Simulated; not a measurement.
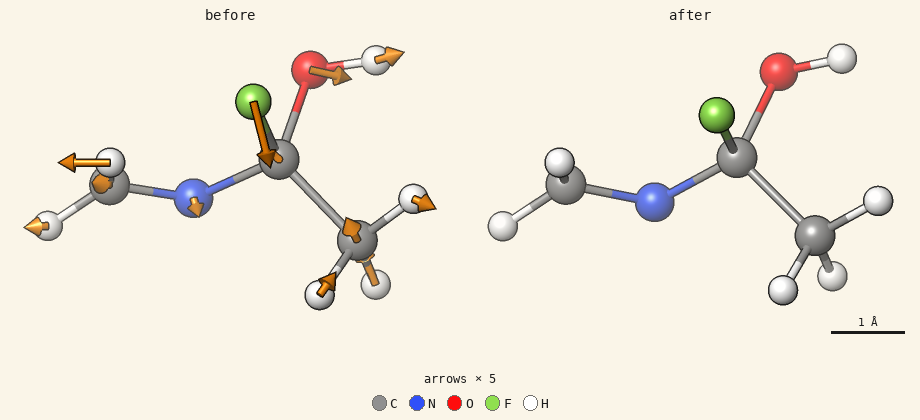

The structure of C₃H₆FNO (charge −1, multiplicity 2) before (left) and after (right) a relaxation, at one scale. The orange arrows give the displacements, 5 times their true length.

The picture is a ball-and-stick view, seen face on.

Level of theory: UKS wB97/def2-SVPD.

Input file:
```yaml
crystal:
  periodic: [false, false, false]
  atoms:
    - {symbol: C, position_ang: [-0.609968, 0.654167, 1.916469]}
    - {symbol: N, position_ang: [-0.757778, -0.114192, 0.959241]}
    - {symbol: C, position_ang: [-0.045657, 0.197826, -0.361156]}
    - {symbol: C, position_ang: [0.599520, -1.112145, -0.882345]}
    - {symbol: O, position_ang: [-1.266433, 0.687801, -1.229920]}
    - {symbol: F, position_ang: [0.684532, 1.465945, -0.411131]}
    - {symbol: H, position_ang: [-0.763202, 0.409066, 2.932864]}
    - {symbol: H, position_ang: [0.386050, 1.391466, 1.738995]}
    - {symbol: H, position_ang: [0.972172, -0.729172, -1.839012]}
    - {symbol: H, position_ang: [0.037900, -2.077258, -0.828485]}
    - {symbol: H, position_ang: [1.567076, -1.199146, -0.130367]}
    - {symbol: H, position_ang: [-0.909897, 0.568440, -2.116053]}
basis:
  gaussian: {orbitals: def2-SVPD, final_grid: {core_spheres: 5, valence_spheres: 4, degree: 11}}
total_charge: -1
magnetization: {spin_polarized: true, initial_magnetization: 1}
hamiltonian: {xc: {name: wB97}}
relax: {f_tol: 0.0001, max_steps: 2}
```

Launched with:
```bash
dft run in.yaml --threads 4 --pin off --events-out ev --progress --plain --max-ram 10444MiB
```

Summarise the run.

The relaxation stopped without meeting its thresholds, so the last structure isn't shown to be converged. The input was poor on purpose: steps. The atom that moves furthest after the best rigid fit is F6 (0.19 Å). By element the largest moves are F 0.19 Å, C 0.17 Å, H 0.15 Å, O 0.13 Å, N 0.06 Å. Among the contacts that change: N2–C3 1.532 → 1.438 Å, C1–H8 1.252 → 1.159 Å, C1–N2 1.236 → 1.327 Å, C4–H11 1.228 → 1.140 Å. Among the angles between lasting bonds that change: C4–C3–F6 120.8° → 103.5°, N2–C3–O5 100.3° → 113.6°, C3–C4–H9 98.0° → 109.4°. Over 1 geometry step the energy falls by 55.2 kcal/mol. Largest force component: 9.5 eV/Å at the start, 4 eV/Å at the end. The run took of the order of 23 core-seconds on a shared host.
